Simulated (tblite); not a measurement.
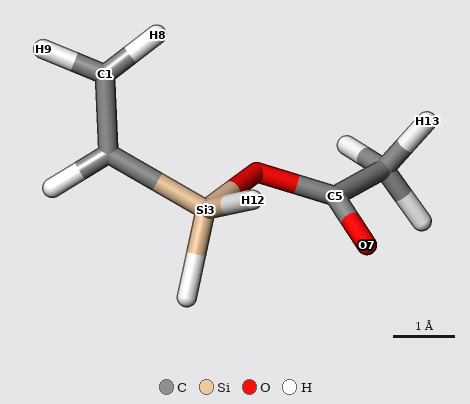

Figure 1. The starting structure (stick view, seen at a tilt; atoms are numbered from 1 in the order of the input).

## Geometry relaxation of C₄H₈O₂Si

The run: geometry relaxation of C₄H₈O₂Si. Method and program: GFN2-xTB geometry optimisation, gas phase (tblite 0.8.0).

It belongs to a series of runs on one base structure; here: H on Si replaced by vinyl.

### Input
```
{"job": {"kind": "relax", "xc": "GFN2-xTB", "basis": "xTB"}, "charge": 0, "multiplicity": 1}
C     -2.864600     0.601700     0.326700
C     -2.397700    -0.079200    -0.707200
Si    -0.774500    -0.979100    -0.659900
O      0.457100     0.251300    -0.452200
C      1.747900    -0.145000    -0.222500
C      2.878000     0.797800    -0.033500
O      2.015100    -1.363500    -0.200000
H     -2.366000     0.715600     1.284600
H     -3.843400     1.082500     0.162700
H     -2.987800    -0.131500    -1.623200
H     -0.613900    -1.704400    -1.947700
H     -0.760500    -1.989900     0.415500
H      3.083000     0.813700     1.077700
H      2.659200     1.797400    -0.426200
H      3.763800     0.340700    -0.522300
```

The first line tells a small driver script what to run in tblite; the rest is the geometry in Å.

Machine: 1 CPU thread, shared host.

Run as:
```bash
OMP_NUM_THREADS=1 python <driver script> task.json out
```

### The program's output
```
step      E/eV     max force
  0    -612.42103    3.476
  1    -612.55329    3.487
  2    -612.65528    0.689
  3    -612.70315    0.880
  4    -612.75664    0.815
  5    -612.77255    0.423
  6    -612.79568    0.469
  7    -612.81166    0.558
  8    -612.83452    0.502
  9    -612.85096    0.410
 10    -612.86223    0.266
 11    -612.86979    0.251
 12    -612.87601    0.212
 13    -612.88089    0.192
 14    -612.88356    0.155
 15    -612.88486    0.096
 16    -612.88579    0.091
 17    -612.88670    0.083
 18    -612.88758    0.075
 19    -612.88840    0.081
 20    -612.88925    0.099
 21    -612.89022    0.109
 22    -612.89133    0.094
 23    -612.89264    0.095
 24    -612.89439    0.113
 25    -612.89700    0.148
 26    -612.90076    0.198
 27    -612.90490    0.202
 28    -612.90779    0.121
 29    -612.90910    0.075
 30    -612.90994    0.095
 31    -612.91081    0.090
 32    -612.91148    0.056
 33    -612.91185    0.038
 34    -612.91207    0.039
 35    -612.91229    0.044
 36    -612.91253    0.052
 37    -612.91274    0.051
 38    -612.91290    0.033
 39    -612.91306    0.032
 40    -612.91329    0.044
 41    -612.91360    0.075
 42    -612.91397    0.082
 43    -612.91433    0.058
 44    -612.91464    0.044
 45    -612.91490    0.041
 46    -612.91512    0.060
 47    -612.91534    0.057
 48    -612.91554    0.033
 49    -612.91567    0.024
 50    -612.91575    0.019
 51    -612.91580    0.020
 52    -612.91586    0.020
 53    -612.91593    0.018
 54    -612.91599    0.021
 55    -612.91607    0.029
 56    -612.91618    0.036
 57    -612.91636    0.037
 58    -612.91655    0.033
 59    -612.91669    0.024
 60    -612.91678    0.023
 61    -612.91685    0.024
 62    -612.91694    0.024
 63    -612.91703    0.026
 64    -612.91710    0.019
 65    -612.91715    0.019
 66    -612.91719    0.017
 67    -612.91723    0.015
 68    -612.91727    0.014
 69    -612.91730    0.014
 70    -612.91734    0.015
 71    -612.91737    0.016
 72    -612.91741    0.015
 73    -612.91745    0.017
 74    -612.91750    0.017
 75    -612.91756    0.018
 76    -612.91765    0.019
 77    -612.91776    0.021
 78    -612.91787    0.024
 79    -612.91798    0.028
 80    -612.91812    0.027
 81    -612.91833    0.037
 82    -612.91856    0.044
 83    -612.91878    0.043
 84    -612.91897    0.034
 85    -612.91916    0.035
 86    -612.91935    0.036
 87    -612.91960    0.039
 88    -612.91995    0.058
 89    -612.92002    0.133
 90    -612.91586    0.282
 91    -612.92110    0.078
 92    -612.92157    0.085
 93    -612.92211    0.064
 94    -612.92336    0.067
 95    -612.92413    0.103
 96    -612.92534    0.099
 97    -612.92673    0.103
 98    -612.92957    0.092
 99    -612.92815    0.281
100    -612.93252    0.111
101    -612.93347    0.117
102    -612.93495    0.077
103    -612.93664    0.080
104    -612.93781    0.132
105    -612.93900    0.065
106    -612.93968    0.090
107    -612.94106    0.117
108    -612.94283    0.131
109    -612.94480    0.126
110    -612.94614    0.108
111    -612.94604    0.158
112    -612.94707    0.156
113    -612.94752    0.061
114    -612.94812    0.085
115    -612.94894    0.139
116    -612.94992    0.066
117    -612.95084    0.057
118    -612.95202    0.107
119    -612.95326    0.135
120    -612.95428    0.069
121    -612.95517    0.117
122    -612.95547    0.100
123    -612.95590    0.106
124    -612.95644    0.069
125    -612.95688    0.054
126    -612.95746    0.084
127    -612.95817    0.070
128    -612.95889    0.061
129    -612.95913    0.088
130    -612.95934    0.043
131    -612.95957    0.045
132    -612.95962    0.026
133    -612.95967    0.015
134    -612.95970    0.015
135    -612.95973    0.015
136    -612.95979    0.017
137    -612.95985    0.026
138    -612.95991    0.022
139    -612.95997    0.024
140    -612.96003    0.022
141    -612.96008    0.019
142    -612.96014    0.015
143    -612.96021    0.018
144    -612.96032    0.023
145    -612.96048    0.028
146    -612.96069    0.034
147    -612.96094    0.037
148    -612.96127    0.039
149    -612.96170    0.049
150    -612.96210    0.072
151    -612.96264    0.065
152    -612.96313    0.061
153    -612.96362    0.065
154    -612.96404    0.049
155    -612.96493    0.060
156    -612.96558    0.079
157    -612.96560    0.127
158    -612.96587    0.047
159    -612.96582    0.049
160    -612.96601    0.022
161    -612.96606    0.018
162    -612.96613    0.024
163    -612.96617    0.019
164    -612.96620    0.021
165    -612.96624    0.026
166    -612.96630    0.025
167    -612.96637    0.024
168    -612.96642    0.023
169    -612.96646    0.022
170    -612.96650    0.020
171    -612.96656    0.020
172    -612.96664    0.021
173    -612.96676    0.024
174    -612.96691    0.027
175    -612.96708    0.035
176    -612.96726    0.036
177    -612.96750    0.036
178    -612.96774    0.042
179    -612.96808    0.046
180    -612.96838    0.063
181    -612.96885    0.052
182    -612.96902    0.098
183    -612.96949    0.040
184    -612.96966    0.040
185    -612.96983    0.026
186    -612.96990    0.031
187    -612.96997    0.020
188    -612.97001    0.019
189    -612.97006    0.018
190    -612.97011    0.016
191    -612.97017    0.015
192    -612.97022    0.016
193    -612.97027    0.021
194    -612.97033    0.019
195    -612.97041    0.033
196    -612.97053    0.025
197    -612.97067    0.031
198    -612.97080    0.021
199    -612.97086    0.024
200    -612.97091    0.014
201    -612.97096    0.021
202    -612.97102    0.017
203    -612.97112    0.021
204    -612.97119    0.018
205    -612.97125    0.014
206    -612.97128    0.023
207    -612.97127    0.019
208    -612.97131    0.011
209    -612.97132    0.012
210    -612.97134    0.009
```

### Trajectory as extended XYZ (Å, eV, eV/Å), 7 of the 211 frames kept, from step=0 to step=210
```
15
Properties=species:S:1:pos:R:3:forces:R:3 step=0 energy=-612.42103
C    -2.8646    0.6017    0.3267   -1.0920   0.4280  -0.4390
C    -2.3977   -0.0792   -0.7072    0.1740   0.2350   0.0110
Si   -0.7745   -0.9791   -0.6599    1.2720  -0.2860  -0.2270
O     0.4571    0.2513   -0.4522    1.1310  -1.0280   0.3360
C     1.7479   -0.1450   -0.2225   -0.9340  -3.3010  -0.5590
C     2.8780    0.7978   -0.0335    0.1480   0.4690   0.6180
O     2.0151   -1.3635   -0.2000   -1.0240   2.3910  -0.0390
H    -2.3660    0.7156    1.2846   -0.1820  -0.0420  -0.4060
H    -3.8434    1.0825    0.1627    0.5330  -0.0620   0.6810
H    -2.9878   -0.1315   -1.6232    0.1570   0.0360   0.3330
H    -0.6139   -1.7044   -1.9477    0.2070   0.3580   0.2900
H    -0.7605   -1.9899    0.4155    0.1500   0.3810  -0.0510
H     3.0830    0.8137    1.0777   -0.1540   0.2540  -1.1270
H     2.6592    1.7974   -0.4262    0.1750  -0.2660   0.2800
H     3.7638    0.3407   -0.5223   -0.5610   0.4330   0.2980
15
Properties=species:S:1:pos:R:3:forces:R:3 step=35 energy=-612.91229
C    -2.7773    0.6816    0.3047    0.0130   0.0090  -0.0110
C    -2.2732   -0.0071   -0.7070    0.0130  -0.0130  -0.0050
Si   -0.7327   -1.0824   -0.6109    0.0200  -0.0390   0.0010
O     0.4729    0.0272   -0.2814    0.0100  -0.0060  -0.0060
C     1.7449   -0.3473   -0.2645    0.0220   0.0030  -0.0260
C     2.6971    0.7963   -0.0459    0.0050   0.0050  -0.0010
O     2.0776   -1.4926   -0.4142   -0.0080  -0.0020   0.0170
H    -2.3026    0.6929    1.2717    0.0020   0.0060   0.0240
H    -3.6758    1.2715    0.2145   -0.0310   0.0230   0.0040
H    -2.7985    0.0112   -1.6529   -0.0210   0.0110  -0.0020
H    -0.4316   -1.7052   -1.8948   -0.0220  -0.0090  -0.0170
H    -0.7916   -2.0441    0.4873    0.0200   0.0090  -0.0020
H     2.8346    0.9389    1.0245   -0.0180   0.0000   0.0140
H     2.2918    1.7108   -0.4695   -0.0010  -0.0100   0.0030
H     3.6597    0.5564   -0.4891   -0.0010   0.0130   0.0080
15
Properties=species:S:1:pos:R:3:forces:R:3 step=70 energy=-612.91734
C    -2.7249    0.7020    0.3141    0.0050  -0.0060  -0.0020
C    -2.2642   -0.0065   -0.7052    0.0040  -0.0130   0.0010
Si   -0.7428   -1.1152   -0.6402    0.0010  -0.0130   0.0020
O     0.4807   -0.0119   -0.3754   -0.0050  -0.0040  -0.0010
C     1.7587   -0.3605   -0.2987   -0.0050   0.0020  -0.0020
C     2.6624    0.8109   -0.0258    0.0010   0.0040   0.0030
O     2.1262   -1.4971   -0.4240   -0.0050  -0.0050  -0.0020
H    -2.2302    0.7028    1.2716    0.0070   0.0090   0.0090
H    -3.6099    1.3162    0.2435   -0.0070   0.0050  -0.0040
H    -2.8143    0.0242   -1.6371    0.0010   0.0000  -0.0010
H    -0.5099   -1.7887   -1.9141    0.0000   0.0140   0.0030
H    -0.7695   -2.0422    0.4892    0.0040   0.0040  -0.0080
H     2.7113    0.9619    1.0515   -0.0030   0.0060   0.0040
H     2.2592    1.7097   -0.4831    0.0060  -0.0010  -0.0040
H     3.6628    0.6023   -0.3938   -0.0030  -0.0030   0.0010
15
Properties=species:S:1:pos:R:3:forces:R:3 step=105 energy=-612.93900
C    -2.5972    0.7830    0.3260   -0.0220  -0.0030  -0.0340
C    -2.3243   -0.1131   -0.6113    0.0020   0.0060   0.0310
Si   -0.7403   -1.1205   -0.7509   -0.0010  -0.0490   0.0200
O     0.4384   -0.0202   -0.3234    0.0070   0.0070   0.0010
C     1.7215   -0.3544   -0.2834   -0.0010  -0.0040  -0.0110
C     2.6191    0.8064    0.0480    0.0030   0.0000   0.0240
O     2.1037   -1.4715   -0.5077   -0.0320   0.0240   0.0110
H    -1.8885    1.0468    1.0937    0.0490  -0.0190  -0.0320
H    -3.5428    1.3031    0.3670   -0.0020   0.0060   0.0020
H    -3.0942   -0.3331   -1.3407    0.0290  -0.0120   0.0050
H    -0.4777   -1.5704   -2.1179   -0.0270   0.0450   0.0390
H    -0.7121   -2.2261    0.2071   -0.0020   0.0130  -0.0290
H     2.3069    1.2691    0.9829   -0.0130  -0.0430  -0.0470
H     2.5381    1.5511   -0.7417    0.0000  -0.0030   0.0150
H     3.6447    0.4579    0.1247    0.0110   0.0330   0.0080
15
Properties=species:S:1:pos:R:3:forces:R:3 step=140 energy=-612.96003
C    -2.4510    0.8664    0.2772    0.0030   0.0030  -0.0040
C    -2.3473   -0.2317   -0.4561   -0.0100   0.0010  -0.0070
Si   -0.7564   -1.1500   -0.8504   -0.0030  -0.0010   0.0100
O     0.4009   -0.0729   -0.3273   -0.0010   0.0090  -0.0010
C     1.6949   -0.3568   -0.2952    0.0000   0.0010  -0.0040
C     2.5365    0.8154    0.1334    0.0010   0.0010   0.0000
O     2.1271   -1.4367   -0.5952    0.0060   0.0050  -0.0080
H    -1.5809    1.3368    0.7057   -0.0060  -0.0030  -0.0070
H    -3.3971    1.3459    0.4800    0.0040  -0.0040  -0.0050
H    -3.2494   -0.6675   -0.8664    0.0020  -0.0020   0.0120
H    -0.5688   -1.3508   -2.2863    0.0020   0.0030   0.0020
H    -0.6431   -2.3994   -0.1028   -0.0030   0.0020   0.0020
H     1.9727    1.4666    0.7946   -0.0030  -0.0140   0.0170
H     2.8146    1.3812   -0.7546   -0.0020  -0.0070  -0.0090
H     3.4427    0.4616    0.6159    0.0100   0.0040   0.0030
15
Properties=species:S:1:pos:R:3:forces:R:3 step=175 energy=-612.96708
C    -2.4796    0.9193    0.1737   -0.0060  -0.0040   0.0000
C    -2.3545   -0.2585   -0.4185   -0.0090  -0.0020  -0.0260
Si   -0.7465   -1.1506   -0.7972    0.0020  -0.0110   0.0050
O     0.4003   -0.0592   -0.2728    0.0170  -0.0140  -0.0150
C     1.6949   -0.3321   -0.3520    0.0110  -0.0270  -0.0040
C     2.5600    0.7776    0.1807   -0.0180   0.0080   0.0150
O     2.1071   -1.3608   -0.8175   -0.0080   0.0280   0.0200
H    -1.6164    1.4831    0.4871    0.0030  -0.0100   0.0090
H    -3.4400    1.3713    0.3711    0.0000   0.0130  -0.0090
H    -3.2505   -0.7839   -0.7240   -0.0050   0.0040   0.0270
H    -0.5721   -1.3834   -2.2295    0.0110   0.0130   0.0140
H    -0.6054   -2.3784   -0.0169   -0.0040   0.0030  -0.0100
H     2.0940    1.2313    1.0514   -0.0070  -0.0030  -0.0150
H     2.6591    1.5365   -0.5937    0.0010   0.0110   0.0070
H     3.5451    0.3956    0.4305    0.0090  -0.0100  -0.0190
15
Properties=species:S:1:pos:R:3:forces:R:3 step=210 energy=-612.97134
C    -2.4527    0.9552    0.1049   -0.0010   0.0000  -0.0030
C    -2.3501   -0.2566   -0.4199    0.0010   0.0010   0.0000
Si   -0.7521   -1.1789   -0.7708    0.0020   0.0020   0.0010
O     0.4014   -0.0889   -0.2630    0.0020  -0.0010   0.0010
C     1.6994   -0.3496   -0.3333    0.0000  -0.0020  -0.0020
C     2.5440    0.7834    0.1828   -0.0010   0.0030  -0.0010
O     2.1262   -1.3854   -0.7668   -0.0010   0.0020   0.0010
H    -1.5773    1.5210    0.3784    0.0020   0.0010   0.0010
H    -3.4034    1.4347    0.2836    0.0000  -0.0010   0.0000
H    -3.2571   -0.7873   -0.6795   -0.0010   0.0000   0.0000
H    -0.5628   -1.4327   -2.1972   -0.0010   0.0000  -0.0010
H    -0.6324   -2.3972    0.0267    0.0000   0.0000   0.0000
H     2.2682    0.9957    1.2136    0.0040   0.0000  -0.0060
H     2.3486    1.6745   -0.4103    0.0000  -0.0070   0.0050
H     3.5957    0.5201    0.1231   -0.0060   0.0030   0.0020
```

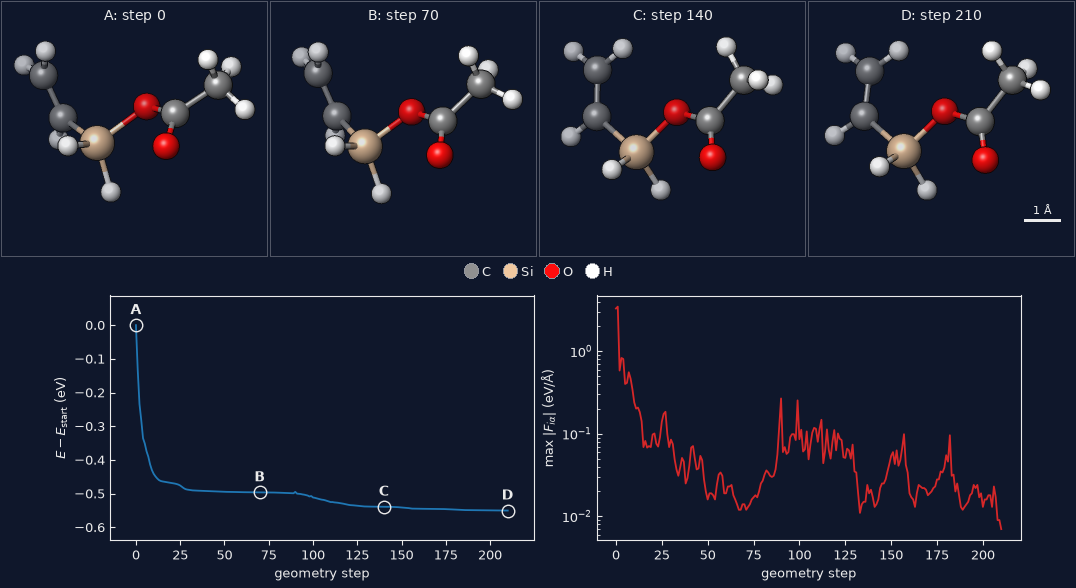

Figure 2. Frames of the relaxation (ball-and-stick view, seen at a tilt) above the curves, on which the letters mark them (steps are counted from 0).

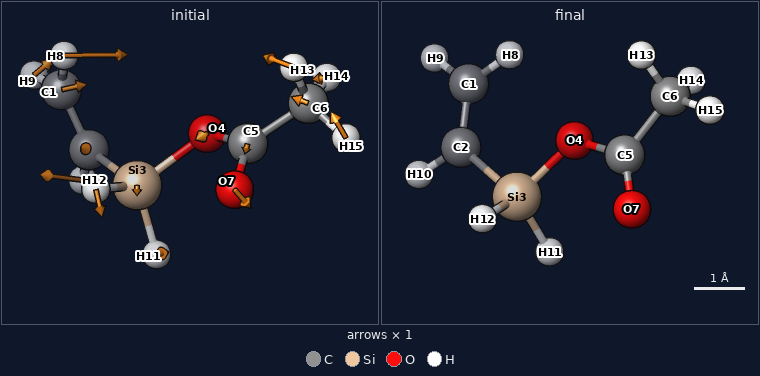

Figure 3. Before (left) and after (right) the relaxation, at one scale (ball-and-stick view, seen at a tilt). The orange arrows give the displacements, at true length. Over 210 geometry steps the energy falls by 0.550 eV. The largest force component goes from 3.3 to 0.007 eV/Å. The atom that moves furthest after the best rigid fit is H8 (1.41 Å). Largest moves by element: H 1.41 Å, O 0.62 Å, C 0.56 Å, Si 0.23 Å. Distances before and after: Si3–O4 1.753 → 1.666 Å, C5–O7 1.248 → 1.201 Å, O4–C5 1.370 → 1.326 Å, C6–H13 1.130 → 1.088 Å. Among the angles that change: O4–C5–C6 123.7° → 112.5°, C6–C5–O7 117.1° → 125.0°, C2–C1–H9 114.9° → 122.7°. (Atoms are counted from 1 in the order of the input.)

### Key numbers

```csv
quantity,value
outcome,converged
total energy,−612.9713 eV
wall time,3.6 s
peak memory,0.18 GiB
```

Hardware: one thread of Intel Xeon at 2.5 GHz. The machine was shared with other jobs.
